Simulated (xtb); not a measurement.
Geometry relaxation of TiF4 (part 1 of 2)

TiF4, computed with GFN2-xTB (xtb 6.7.1).

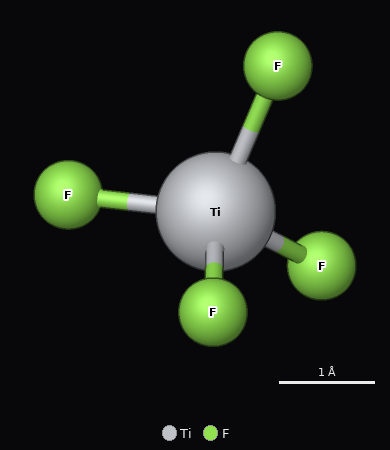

Fig. 1: The starting structure (ball-and-stick view, seen at a tilt). Sticks mark near contacts.

Input (mol.coord)
```
$coord
     -0.111040307083     -0.028780528878     -0.034222940117  ti
     -0.045107762595     -0.103575888891      3.178368163531  f
      3.068234924987     -0.080237771252     -1.057982068133  f
     -1.486420775108      2.628684628399     -0.834332981284  f
     -1.469602212599     -2.751101086753     -1.188014122768  f
$end
```

File input.inp
```
$chrg 0
$spin 0
$opt
   hessian=swart
$end
```

Launch command:
```bash
xtb mol.coord --gfn 2 -I input.inp --opt tight > mol.out 2> xtb.err
```

The program's output
```
* xtb version 6.7.1
   ID    Z sym.   atoms
    1   22 ti     1
    2    9 f      2-5

           -------------------------------------------------
          |                Calculation Setup                |
           -------------------------------------------------

          program call               : xtb mol.coord --gfn 2 -I input.inp --opt tight
          coordinate file            : mol.coord
          omp threads                :                     1

           -------------------------------------------------
          |                 G F N 2 - x T B                 |
           -------------------------------------------------

      * Hamiltonian:
        H0-scaling (s, p, d)           1.850000    2.230000    2.230000
        zeta-weighting                 0.500000
      * Dispersion:
        s8                             2.700000
        a1                             0.520000
        a2                             5.000000
        s9                             5.000000
      * Repulsion:
        kExp                           1.500000    1.000000
        rExp                           1.000000
      * Coulomb:
        alpha                          2.000000
        third order                    shell-resolved
        anisotropic                    true
        a3                             3.000000
        a5                             4.000000
        cn-shift                       1.200000
        cn-exp                         4.000000
        max-rad                        5.000000

          ...................................................
          :                      SETUP                      :
          :.................................................:
          :  # basis functions                  26          :
          :  # atomic orbitals                  25          :
          :  # shells                           11          :
          :  # electrons                        32          :
          :  max. iterations                   250          :
          :  Hamiltonian                  GFN2-xTB          :
          :  restarted?                      false          :
          :  GBSA solvation                  false          :
          :  PC potential                    false          :
          :  electronic temp.          300.0000000     K    :
          :  accuracy                    1.0000000          :
          :  -> integral cutoff          0.2500000E+02      :
          :  -> integral neglect         0.1000000E-07      :
          :  -> SCF convergence          0.1000000E-05 Eh   :
          :  -> wf. convergence          0.1000000E-03 e    :
          :  Broyden damping             0.4000000          :
          :  net charge                          0          :
          :  unpaired electrons                  0          :
          ...................................................

 iter      E             dE          RMSdq      gap      omega  full diag
   1    -20.9531050 -0.209531E+02  0.638E+00    5.28       0.0  T
   2    -20.9654134 -0.123084E-01  0.398E+00    5.54       1.0  T
   3    -20.9662349 -0.821513E-03  0.761E-01    5.39       1.0  T
   4    -20.9662660 -0.311354E-04  0.151E-01    5.36       1.0  T
   5    -20.9662704 -0.440281E-05  0.469E-02    5.38       1.0  T
   6    -20.9662708 -0.433132E-06  0.876E-03    5.38       5.1  T
   7    -20.9662708 -0.248742E-08  0.396E-03    5.38      11.3  T
   8    -20.9662708 -0.282189E-08  0.371E-04    5.38     120.6  T
   9    -20.9662708 -0.934364E-10  0.184E-04    5.38     243.1  T

   *** convergence criteria satisfied after 9 iterations ***

         #    Occupation            Energy/Eh            Energy/eV
      -------------------------------------------------------------
         1        2.0000           -0.9351408             -25.4465
       ...           ...                  ...                  ...
        10        2.0000           -0.5532031             -15.0534
        11        2.0000           -0.5489917             -14.9388
        12        2.0000           -0.5470981             -14.8873
        13        2.0000           -0.5450407             -14.8313
        14        2.0000           -0.5403702             -14.7042
        15        2.0000           -0.5373283             -14.6214
        16        2.0000           -0.5368513             -14.6085 (HOMO)
        17                         -0.3389793              -9.2241 (LUMO)
        18                         -0.3347928              -9.1102
        19                         -0.2881229              -7.8402
        20                         -0.2808961              -7.6436
        21                         -0.2719680              -7.4006
       ...                                ...                  ...
        25                          0.4672718              12.7151
      -------------------------------------------------------------
                  HL-Gap            0.1978720 Eh            5.3844 eV
             Fermi-level           -0.4379153 Eh          -11.9163 eV

 SCC (total)                   0 d,  0 h,  0 min,  0.008 sec
 SCC setup                      ...        0 min,  0.000 sec (  1.859%)
 Dispersion                     ...        0 min,  0.000 sec (  0.473%)
 classical contributions        ...        0 min,  0.000 sec (  0.276%)
 integral evaluation            ...        0 min,  0.001 sec ( 16.193%)
 iterations                     ...        0 min,  0.004 sec ( 49.861%)
 molecular gradient             ...        0 min,  0.002 sec ( 28.163%)
 printout                       ...        0 min,  0.000 sec (  2.824%)

         :::::::::::::::::::::::::::::::::::::::::::::::::::::
         ::                     SUMMARY                     ::
         :::::::::::::::::::::::::::::::::::::::::::::::::::::
         :: total energy             -20.914485530402 Eh    ::
         :: gradient norm              0.056419600189 Eh/a0 ::
         :: HOMO-LUMO gap              5.384371657134 eV    ::
         ::.................................................::
         :: SCC energy               -20.966270526081 Eh    ::
         :: -> isotropic ES            0.089988089094 Eh    ::
         :: -> anisotropic ES         -0.000499179475 Eh    ::
         :: -> anisotropic XC         -0.000206471220 Eh    ::
         :: -> dispersion             -0.001815683933 Eh    ::
         :: repulsion energy           0.051784995680 Eh    ::
         :: add. restraining           0.000000000000 Eh    ::
         :: total charge               0.000000000000 e     ::
         :::::::::::::::::::::::::::::::::::::::::::::::::::::

      -----------------------------------------------------------
     |                   =====================                   |
     |                        A N C O P T                        |
     |                   =====================                   |
     |               Approximate Normal Coordinate               |
     |                Rational Function Optimizer                |
      -----------------------------------------------------------
      -----------------------------------------------------------
     |                   =====================                   |
     |                        A N C O P T                        |
     |                   =====================                   |
     |               Approximate Normal Coordinate               |
     |                Rational Function Optimizer                |
      -----------------------------------------------------------

          ...................................................
          :                      SETUP                      :
          :.................................................:
          :   optimization level             tight          :
          :   max. optcycles                   200          :
          :   ANC micro-cycles                  20          :
          :   degrees of freedom                 9          :
          :.................................................:
          :   RF solver                   davidson          :
          :   write xtbopt.log                true          :
          :   linear?                        false          :
          :   energy convergence         0.1000000E-05 Eh   :
          :   grad. convergence          0.8000000E-03 Eh/α :
          :   maxmium RF displ.          1.0000000          :
          :   Hlow (freq-cutoff)         0.1000000E-01      :
          :   Hmax (freq-cutoff)         5.0000000          :
          :   S6 in model hess.         20.0000000          :
          ...................................................

generating ANC from exact Hessian ...
Using Swart-Hessian
 Shifting diagonal of input Hessian by    0.0000000000000000
 Lowest  eigenvalues of input Hessian
    0.000000    0.000000    0.000000    0.000000    0.000000    0.000000
    0.168225    0.187036    0.245572    0.255441    0.272830    0.926382
    1.103555    1.137236    1.224168
 Highest eigenvalues
    0.255441    0.272830    0.926382    1.103555    1.137236    1.224168

........................................................................
.............................. CYCLE    1 ..............................
........................................................................

 iter      E             dE          RMSdq      gap      omega  full diag
   1    -20.9662708 -0.209663E+02  0.692E-05    5.38       0.0  T
   2    -20.9662708 -0.165912E-10  0.402E-05    5.38    1112.1  T
   3    -20.9662708 -0.277112E-12  0.222E-05    5.38    2017.9  T
     SCC iter.                  ...        0 min,  0.002 sec
     gradient                   ...        0 min,  0.003 sec
 * total energy  :   -20.9144855 Eh     change       -0.4647660E-10 Eh
   gradient norm :     0.0564193 Eh/α   predicted     0.0000000E+00 (-100.00%)
   displ. norm   :     0.0602026 α      lambda       -0.2938127E-02
   maximum displ.:     0.0383346 α      in ANC's #9, #2, #4, ...

........................................................................
.............................. CYCLE    2 ..............................
........................................................................

 iter      E             dE          RMSdq      gap      omega  full diag
   1    -20.9676495 -0.209676E+02  0.289E-01    5.49       0.0  T
   2    -20.9676667 -0.172278E-04  0.177E-01    5.51       1.0  T
   3    -20.9676678 -0.107162E-05  0.105E-01    5.52       1.0  T
   4    -20.9676680 -0.221920E-06  0.139E-02    5.52       3.2  T
   5    -20.9676680 -0.387856E-08  0.133E-03    5.51      33.7  T
   6    -20.9676680 -0.627409E-10  0.348E-04    5.51     128.5  T
   7    -20.9676680 -0.530420E-11  0.122E-04    5.51     366.3  T
     SCC iter.                  ...        0 min,  0.003 sec
     gradient                   ...        0 min,  0.002 sec
 * total energy  :   -20.9168144 Eh     change       -0.2328838E-02 Eh
   gradient norm :     0.0328166 Eh/α   predicted    -0.1474389E-02 ( -36.69%)
   displ. norm   :     0.1028128 α      lambda       -0.2791631E-02
   maximum displ.:     0.0534680 α      in ANC's #9, #2, #4, ...

........................................................................
.............................. CYCLE    3 ..............................
........................................................................

 iter      E             dE          RMSdq      gap      omega  full diag
   1    -20.9705501 -0.209706E+02  0.565E-01    5.68       0.0  T
   2    -20.9705875 -0.373743E-04  0.324E-01    5.69       1.0  T
   3    -20.9705902 -0.272836E-05  0.150E-01    5.69       1.0  T
   4    -20.9705907 -0.400972E-06  0.231E-02    5.70       1.9  T
   5    -20.9705907 -0.116509E-07  0.135E-03    5.70      33.0  T
   6    -20.9705907 -0.133262E-09  0.554E-04    5.70      80.8  T
   7    -20.9705907 -0.152660E-10  0.102E-04    5.70     439.7  T
     SCC iter.                  ...        0 min,  0.002 sec
     gradient                   ...        0 min,  0.003 sec
 * total energy  :   -20.9183410 Eh     change       -0.1526587E-02 Eh
   gradient norm :     0.0071238 Eh/α   predicted    -0.1410571E-02 (  -7.60%)
   displ. norm   :     0.0257828 α      lambda       -0.1276969E-03
   maximum displ.:     0.0167192 α      in ANC's #2, #5, #3, ...

........................................................................
.............................. CYCLE    4 ..............................
........................................................................

 iter      E             dE          RMSdq      gap      omega  full diag
   1    -20.9715078 -0.209715E+02  0.181E-01    5.72       0.0  T
   2    -20.9715082 -0.392271E-06  0.973E-02    5.72       1.0  T
   3    -20.9715083 -0.867030E-07  0.915E-03    5.72       4.9  T
   4    -20.9715083 -0.373096E-08  0.294E-03    5.72      15.2  T
   5    -20.9715083 -0.171006E-09  0.193E-04    5.72     232.2  T
   6    -20.9715083 -0.187939E-11  0.784E-05    5.72     570.6  T
     SCC iter.                  ...        0 min,  0.003 sec
     gradient                   ...        0 min,  0.002 sec
 * total energy  :   -20.9184454 Eh     change       -0.1044881E-03 Eh
   gradient norm :     0.0065143 Eh/α   predicted    -0.6388989E-04 ( -38.85%)
   displ. norm   :     0.0637991 α      lambda       -0.2597477E-03
   maximum displ.:     0.0420273 α      in ANC's #2, #5, #3, ...

........................................................................
.............................. CYCLE    5 ..............................
........................................................................

 iter      E             dE          RMSdq      gap      omega  full diag
   1    -20.9735247 -0.209735E+02  0.459E-01    5.78       0.0  T
   2    -20.9735260 -0.126994E-05  0.249E-01    5.78       1.0  T
   3    -20.9735264 -0.488344E-06  0.132E-02    5.78       3.4  T
   4    -20.9735264 -0.267462E-08  0.455E-03    5.78       9.8  T
   5    -20.9735264 -0.404743E-09  0.404E-04    5.78     110.6  T
   6    -20.9735264 -0.894929E-11  0.118E-04    5.78     379.6  T
     SCC iter.                  ...        0 min,  0.002 sec
     gradient                   ...        0 min,  0.002 sec
 * total energy  :   -20.9186058 Eh     change       -0.1603913E-03 Eh
   gradient norm :     0.0044263 Eh/α   predicted    -0.1304022E-03 ( -18.70%)
   displ. norm   :     0.0233307 α      lambda       -0.4901005E-04
   maximum displ.:     0.0147968 α      in ANC's #2, #5, #3, ...

........................................................................
.............................. CYCLE    6 ..............................
........................................................................

 iter      E             dE          RMSdq      gap      omega  full diag
   1    -20.9739699 -0.209740E+02  0.164E-01    5.80       0.0  T
   2    -20.9739703 -0.407464E-06  0.918E-02    5.81       1.0  T
   3    -20.9739703 -0.733596E-07  0.905E-03    5.81       4.9  T
   4    -20.9739704 -0.534375E-08  0.334E-03    5.81      13.4  T
   5    -20.9739704 -0.216826E-09  0.150E-04    5.81     297.4  T
   6    -20.9739704 -0.103739E-11  0.722E-05    5.81     619.6  T
     SCC iter.                  ...        0 min,  0.002 sec
     gradient                   ...        0 min,  0.002 sec
 * total energy  :   -20.9186363 Eh     change       -0.3045172E-04 Eh
   gradient norm :     0.0019188 Eh/α   predicted    -0.2451729E-04 ( -19.49%)
   displ. norm   :     0.0100447 α      lambda       -0.7828329E-05
   maximum displ.:     0.0057289 α      in ANC's #2, #5, #3, ...

........................................................................
.............................. CYCLE    7 ..............................
........................................................................
```

The xtb run behind this (5 atoms in its input) took 0.18 s (wall time) on one thread of Intel Xeon at 2.5 GHz (Skylake/Cascade Lake). The host was shared with other jobs, which can slow a run.
